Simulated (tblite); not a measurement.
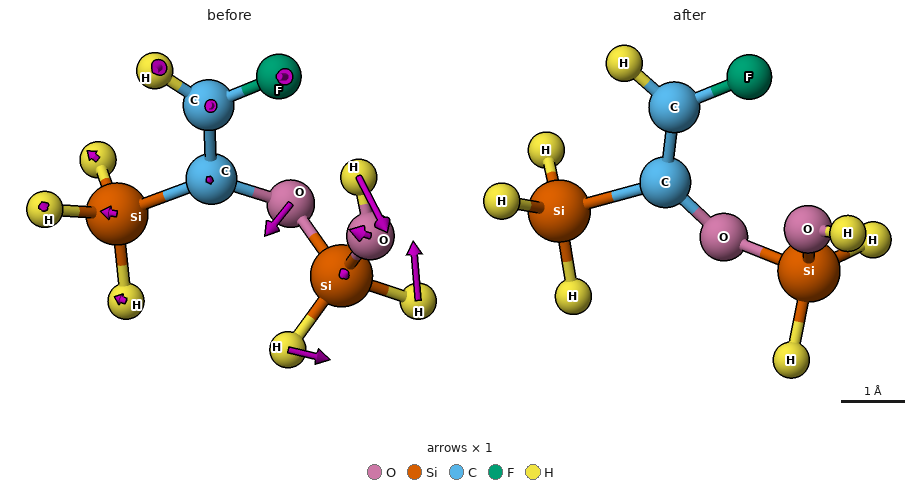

The structure of C2H7FO2Si2 (charge +1, multiplicity 2) before (left) and after (right) a relaxation, at one scale. The purple arrows give the displacements, at their true length.

Style: ball-and-stick. Shown at a tilt.

Computed with GFN2-xTB geometry optimisation, gas phase (tblite). 

### Describe what moved and what it gained.

After 128 geometry steps the energy has fallen by 1.269 eV. The atom that moves furthest after the best rigid fit is an H atom (1.28 Å). By element the largest moves are H 1.28 Å, O 0.73 Å, F 0.59 Å, Si 0.29 Å, C 0.26 Å. Near-neighbour distances that change, for instance: C–Si 1.831 → 1.965 Å, C–O 1.404 → 1.293 Å, C–C 1.428 → 1.357 Å, O–Si 1.659 → 1.599 Å. Among the angles between lasting bonds that change: Si–O–C 118.1° → 139.3°, Si–O–H 113.2° → 129.8°, O–Si–H 110.4° → 98.9°. Among other motions, groups turn about O–Si by about 80°, C–O by about 55°, C–Si by about 20°.

Cost: the GFN2-xTB geometry optimisation behind this (14 atoms in its input) took 1.3 s (wall time) on one thread of Intel Xeon at 2.7 GHz, with a peak memory of 0.18 GiB. The host was shared, so the time is rough.
